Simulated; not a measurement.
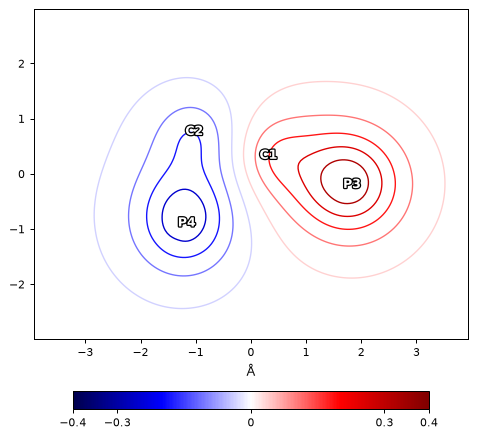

The picture shows: C2P2. The HOMO on a plane 0.8 Å above the molecular plane (values in Å⁻³ᐟ²; the overall sign is arbitrary).

Geometry: PBE0-D3(BJ)/def2-SVP.

Method: isolated molecule in a Gaussian basis; Kohn-Sham density functional theory, functional PBE0.

**Where does this orbital lie, and at what energy?**

Its weight (Hirshfeld) is mainly on P3 (about 45 %), P4 (about 30 %), C1 (about 15 %) and C2 (about 10 %); it changes sign across the molecular plane (π type); π-bonding across C2–P4; π-antibonding (a node) across C1–C2 and C1–P4. Its energy is −6.85 eV.

The run behind this (4 atoms in its input) took 5.4 s (wall time) on one thread of Arm Neoverse V1. The host was shared with other jobs. The program was a development build.
